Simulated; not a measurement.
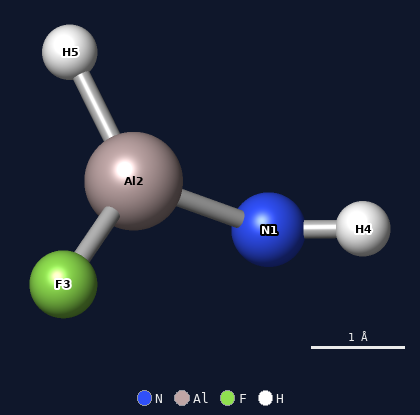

**Figure 1.** The input geometry (ball-and-stick view, seen at a tilt; atoms are numbered from 1 in the order of the input). Sticks mark near contacts. Bond lengths as drawn: Al–F 1.68 Å, Al–H 1.59 Å, Al–N 1.79 Å and H–N 1.03 Å.

**Geometry relaxation of AlNH2F**

AlNH2F, multiplicity 2, SMILES [NH][AlH][F], computed with UHF-MP2, frozen core/def2-TZVP.

Figures and captions count atoms from 1; the log counts them from 0 in places.

What the program printed
```
The last accepted step is kept in [file] (removed where the run ends without a failure and the disk answers)
Engine: dft, x86_64-unknown-linux-gnu
Functional definition: HF
  exchange = exact_x
  correlation = 0
these checks for a lower state are left out or cut short: cluster_reference
800 factors; integrals over basis functions are off by at most 3.9e-4 eV
mean field evaluation 1: about -10802.1371 eV, gradient 2.7e1 eV
mean field evaluation 2: about -10802.1383 eV, gradient 2.7e1 eV
mean field evaluation 4: about -10805.4992 eV, gradient 2.4e0 eV
mean field evaluation 8: about -10805.5963 eV, gradient 2.9e-1 eV
mean field evaluation 16: about -10805.4793 eV, gradient 9.7e-1 eV
mean field -10805.62445419 eV, -397.0993743762 hartree, gradient 3.4e-6 eV, S^2 0.761609; 4 other end points of the search recorded, 0 dependent functions left out
7 core orbitals not correlated: weight in the atoms' cores, before any rotation towards them, 1.000 or more for the frozen orbitals, at most 0.000 for the correlated occupied ones
reference -10805.62445419 eV, -397.0993743762 hartree; 9, 8 occupied and 95, 96 virtual orbitals, 800 factors
second order -13.39870662 eV of doubles, -0.00000000 eV of singles
the calculation of the forces begins
relax step   1: F+E_penalty+E_count = -10819.02316081 eV  Δ(F+E_penalty+E_count) = +0.000e0 eV  max|allowed force component| = 6.776e-1 eV/Å  Δτ_max = 0.0000 Å  (129 SCF iters, accepted)
these checks for a lower state are left out or cut short: starts, cluster_reference, orbital_swaps, neighbouring_geometries, increment
800 factors; integrals over basis functions are off by at most 3.8e-4 eV
mean field evaluation 32: about -10805.6486 eV, gradient 1.5e0 eV
mean field -10805.66219838 eV, -397.1007614494 hartree, gradient 2.1e-6 eV, S^2 0.761122; 0 other end points of the search recorded, 0 dependent functions left out
7 core orbitals not correlated: weight in the atoms' cores, before any rotation towards them, 1.000 or more for the frozen orbitals, at most 0.000 for the correlated occupied ones
reference -10805.66219838 eV, -397.1007614494 hartree; 9, 8 occupied and 95, 96 virtual orbitals, 800 factors
second order -13.37695630 eV of doubles, -0.00000000 eV of singles
the calculation of the forces begins
relax step   2: F+E_penalty+E_count = -10819.03915468 eV  Δ(F+E_penalty+E_count) = -1.599e-2 eV  max|allowed force component| = 4.109e-1 eV/Å  Δτ_max = 0.0354 Å  (46 SCF iters, accepted)
these checks for a lower state are left out or cut short: starts, cluster_reference, orbital_swaps, neighbouring_geometries, increment
800 factors; integrals over basis functions are off by at most 3.8e-4 eV
mean field -10805.66889269 eV, -397.1010074610 hartree, gradient 2.0e-6 eV, S^2 0.761090; 0 other end points of the search recorded, 0 dependent functions left out
7 core orbitals not correlated: weight in the atoms' cores, before any rotation towards them, 1.000 or more for the frozen orbitals, at most 0.000 for the correlated occupied ones
reference -10805.66889269 eV, -397.1010074610 hartree; 9, 8 occupied and 95, 96 virtual orbitals, 800 factors
second order -13.37274334 eV of doubles, -0.00000000 eV of singles
the calculation of the forces begins
relax step   3: F+E_penalty+E_count = -10819.04163603 eV  Δ(F+E_penalty+E_count) = -2.481e-3 eV  max|allowed force component| = 3.215e-1 eV/Å  Δτ_max = 0.0040 Å  (45 SCF iters, accepted)
these checks for a lower state are left out or cut short: starts, cluster_reference, orbital_swaps, neighbouring_geometries, increment
800 factors; integrals over basis functions are off by at most 3.7e-4 eV
mean field -10805.68196384 eV, -397.1014878168 hartree, gradient 2.0e-6 eV, S^2 0.761080; 0 other end points of the search recorded, 0 dependent functions left out
7 core orbitals not correlated: weight in the atoms' cores, before any rotation towards them, 1.000 or more for the frozen orbitals, at most 0.000 for the correlated occupied ones
reference -10805.68196384 eV, -397.1014878168 hartree; 9, 8 occupied and 95, 96 virtual orbitals, 800 factors
second order -13.36318463 eV of doubles, -0.00000000 eV of singles
the calculation of the forces begins
relax step   4: F+E_penalty+E_count = -10819.04514847 eV  Δ(F+E_penalty+E_count) = -3.512e-3 eV  max|allowed force component| = 9.270e-2 eV/Å  Δτ_max = 0.0179 Å  (47 SCF iters, accepted)
these checks for a lower state are left out or cut short: starts, cluster_reference, orbital_swaps, neighbouring_geometries, increment
800 factors; integrals over basis functions are off by at most 3.7e-4 eV
mean field evaluation 64: about -10805.6823 eV, gradient 2.7e-6 eV
mean field -10805.68231127 eV, -397.1015005846 hartree, gradient 2.7e-6 eV, S^2 0.761094; 0 other end points of the search recorded, 0 dependent functions left out
7 core orbitals not correlated: weight in the atoms' cores, before any rotation towards them, 1.000 or more for the frozen orbitals, at most 0.000 for the correlated occupied ones
reference -10805.68231127 eV, -397.1015005846 hartree; 9, 8 occupied and 95, 96 virtual orbitals, 800 factors
second order -13.36293553 eV of doubles, -0.00000000 eV of singles
the calculation of the forces begins
relax step   5: F+E_penalty+E_count = -10819.04524679 eV  Δ(F+E_penalty+E_count) = -9.832e-5 eV  max|allowed force component| = 5.665e-2 eV/Å  Δτ_max = 0.0016 Å  (38 SCF iters, accepted)
these checks for a lower state are left out or cut short: starts, cluster_reference, orbital_swaps, neighbouring_geometries, increment
800 factors; integrals over basis functions are off by at most 3.7e-4 eV
mean field -10805.68288037 eV, -397.1015214986 hartree, gradient 1.5e-6 eV, S^2 0.761097; 0 other end points of the search recorded, 0 dependent functions left out
7 core orbitals not correlated: weight in the atoms' cores, before any rotation towards them, 1.000 or more for the frozen orbitals, at most 0.000 for the correlated occupied ones
reference -10805.68288037 eV, -397.1015214986 hartree; 9, 8 occupied and 95, 96 virtual orbitals, 800 factors
second order -13.36244094 eV of doubles, -0.00000000 eV of singles
the calculation of the forces begins
relax step   6: F+E_penalty+E_count = -10819.04532131 eV  Δ(F+E_penalty+E_count) = -7.451e-5 eV  max|allowed force component| = 9.567e-3 eV/Å  Δτ_max = 0.0059 Å  (46 SCF iters, accepted)
these checks for a lower state are left out or cut short: starts, cluster_reference, orbital_swaps, neighbouring_geometries, increment
800 factors; integrals over basis functions are off by at most 3.7e-4 eV
mean field -10805.68293237 eV, -397.1015234095 hartree, gradient 1.5e-6 eV, S^2 0.761096; 0 other end points of the search recorded, 0 dependent functions left out
7 core orbitals not correlated: weight in the atoms' cores, before any rotation towards them, 1.000 or more for the frozen orbitals, at most 0.000 for the correlated occupied ones
reference -10805.68293237 eV, -397.1015234095 hartree; 9, 8 occupied and 95, 96 virtual orbitals, 800 factors
second order -13.36239551 eV of doubles, -0.00000000 eV of singles
the calculation of the forces begins
relax step   7: F+E_penalty+E_count = -10819.04532787 eV  Δ(F+E_penalty+E_count) = -6.565e-6 eV  max|allowed force component| = 1.128e-3 eV/Å  Δτ_max = 0.0017 Å  (38 SCF iters, accepted)
these checks for a lower state are left out or cut short: cluster_reference
800 factors; integrals over basis functions are off by at most 3.7e-4 eV
mean field evaluation 96: about -10805.6829 eV, gradient 1.1e-3 eV
```

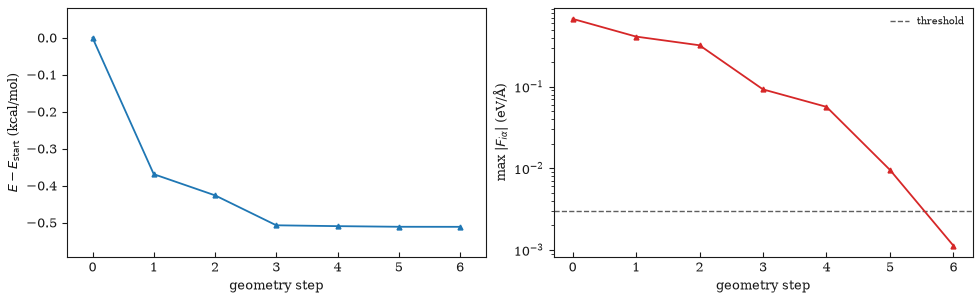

**Figure 2.** Progress of the relaxation, step by step (the first geometry is step 0 here and step 1 in the log).

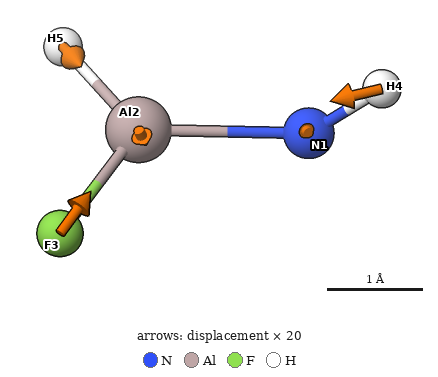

**Figure 3.** The starting structure with the displacements as orange arrows, magnified 20 times (ball-and-stick view, seen at a tilt). The two geometries are laid on each other by the best rigid fit. Over 6 geometry steps the energy falls by 0.51 kcal/mol. The largest force component goes from 0.68 to 0.0011 eV/Å. The largest moves after the best rigid fit, 0.030 Å, are those of F3 and H4. By element the largest moves are F 0.030 Å, H 0.029 Å, Al 0.014 Å, N 0.008 Å. Among the contacts that change: Al2–F3 1.679 → 1.653 Å, Al2–H5 1.585 → 1.561 Å, N1–H4 1.028 → 1.011 Å, N1–Al2 1.793 → 1.786 Å. (Atoms are counted from 1 in the order of the input.)

```
mean field -10805.68293237 eV, -397.1015234095 hartree, gradient 1.5e-6 eV, S^2 0.761096; 5 other end points of the search recorded, 0 dependent functions left out
7 core orbitals not correlated: weight in the atoms' cores, before any rotation towards them, 1.000 or more for the frozen orbitals, at most 0.000 for the correlated occupied ones
reference -10805.68293237 eV, -397.1015234095 hartree; 9, 8 occupied and 95, 96 virtual orbitals, 800 factors
second order -13.36239551 eV of doubles, -0.00000000 eV of singles
the calculation of the forces begins
Total energy: -10819.04532787 eV, -397.5925823869 hartree
Atom 0 at    -1.220147     0.219075    -0.131791 Å, force     0.001128    -0.000641    -0.000063 eV/Å
Atom 1 at     0.509007    -0.071359     0.206657 Å, force    -0.000228     0.000574     0.000296 eV/Å
Atom 2 at     1.057297    -1.631092     0.196122 Å, force    -0.000604     0.000048    -0.000184 eV/Å
Atom 3 at    -1.803101     0.403080    -0.937344 Å, force    -0.000282     0.000010     0.000006 eV/Å
Atom 4 at     1.456944     1.080296     0.666346 Å, force    -0.000013     0.000009    -0.000054 eV/Å
Dipole moment:    -0.104677     0.275565    -0.262052 e Å
Checks for a lower state left out: cluster_reference
```

Trajectory as extended XYZ (Å, eV, eV/Å), 7 frames, from step=1 to step=7
```
5
Properties=species:S:1:pos:R:3:forces:R:3 step=1 energy=-10819.02316
N    -1.2236    0.2125   -0.1366   -0.2610   0.1224  -0.5195
Al    0.5157   -0.0716    0.1948    0.2203  -0.3723   0.1275
F     1.0685   -1.6569    0.2033   -0.2225   0.6776  -0.0284
H    -1.8279    0.4170   -0.9433    0.4666  -0.1559   0.5564
H     1.4673    1.0990    0.6817   -0.2034  -0.2718  -0.1359
5
Properties=species:S:1:pos:R:3:forces:R:3 step=2 energy=-10819.03916
N    -1.2257    0.2123   -0.1336   -0.0282   0.0295  -0.0769
Al    0.5032   -0.0710    0.2280    0.1030  -0.3539  -0.1657
F     1.0662   -1.6417    0.1887   -0.1559   0.4109   0.0544
H    -1.8032    0.4133   -0.9443    0.1220  -0.0463   0.1495
H     1.4595    1.0871    0.6612   -0.0409  -0.0402   0.0387
5
Properties=species:S:1:pos:R:3:forces:R:3 step=3 energy=-10819.04164
N    -1.2248    0.2128   -0.1332   -0.0014   0.0169  -0.0241
Al    0.5039   -0.0708    0.2241    0.0744  -0.3007  -0.1379
F     1.0645   -1.6387    0.1904   -0.1223   0.3215   0.0428
H    -1.8016    0.4120   -0.9423    0.0657  -0.0273   0.0793
H     1.4579    1.0847    0.6610   -0.0164  -0.0104   0.0399
5
Properties=species:S:1:pos:R:3:forces:R:3 step=4 energy=-10819.04515
N    -1.2213    0.2145   -0.1322    0.0296  -0.0014   0.0414
Al    0.5084   -0.0706    0.2068    0.0065  -0.0927  -0.0089
F     1.0589   -1.6319    0.1974   -0.0203   0.0598  -0.0004
H    -1.8010    0.4080   -0.9363   -0.0349   0.0069  -0.0433
H     1.4549    1.0799    0.6643    0.0191   0.0275   0.0112
5
Properties=species:S:1:pos:R:3:forces:R:3 step=5 energy=-10819.04525
N    -1.2209    0.2150   -0.1321    0.0168   0.0020   0.0216
Al    0.5090   -0.0708    0.2053    0.0044  -0.0567   0.0049
F     1.0583   -1.6316    0.1978   -0.0106   0.0353  -0.0035
H    -1.8018    0.4072   -0.9363   -0.0218   0.0032  -0.0262
H     1.4554    1.0802    0.6652    0.0111   0.0162   0.0032
5
Properties=species:S:1:pos:R:3:forces:R:3 step=6 energy=-10819.04532
N    -1.2201    0.2208   -0.1318    0.0096  -0.0061   0.0053
Al    0.5091   -0.0714    0.2067   -0.0055   0.0044  -0.0011
F     1.0575   -1.6311    0.1959   -0.0026  -0.0004  -0.0003
H    -1.8037    0.4018   -0.9375   -0.0019   0.0018  -0.0037
H     1.4571    1.0799    0.6667    0.0005   0.0003  -0.0001
5
Properties=species:S:1:pos:R:3:forces:R:3 step=7 energy=-10819.04533
N    -1.2201    0.2191   -0.1318    0.0011  -0.0006  -0.0001
Al    0.5090   -0.0714    0.2067   -0.0002   0.0006   0.0003
F     1.0573   -1.6311    0.1961   -0.0006   0.0000  -0.0002
H    -1.8031    0.4031   -0.9373   -0.0003   0.0000   0.0000
H     1.4569    1.0803    0.6663    0.0000   0.0000  -0.0001
```

This output came from the following input.

Input
```yaml
crystal:
  periodic: [false, false, false]
  atoms:
    - { symbol: "N", position_ang: [-1.223641, 0.212484, -0.136608] }
    - { symbol: Al, position_ang: [0.515663, -0.071637, 0.194821] }
    - { symbol: F, position_ang: [1.068505, -1.656888, 0.203307] }
    - { symbol: H, position_ang: [-1.827853, 0.417034, -0.943277] }
    - { symbol: H, position_ang: [1.467326, 1.099007, 0.681747] }
magnetization:
  spin_polarized: true
  initial_magnetization: 1
basis:
  gaussian: { orbitals: def2-TZVP }
hamiltonian:
  xc: hf
output:
  forces: true
correlation:
  method: mp2
scf:
  omitted_lower_state_checks: [cluster_reference]
relax:
  f_tol: 0.003
  max_steps: 120
```

Run as:
```bash
dft run input.yaml --threads 1 --pin off --max-ram 2560MiB --backend cpu --events-out ev --progress --plain --runs-dir out
```

Results in brief

- outcome: converged
- total energy: −10819.0453 eV
- mean-field energy: −10805.6829 eV
- ⟨S²⟩: 0.761
- largest force (length of the vector) at the end: 0.001 eV/Å
- hardware: 1 thread of AMD EPYC (Zen 5), 32 GiB of memory available, shared host
- wall time: 15 s
- peak memory: 0.3 GiB
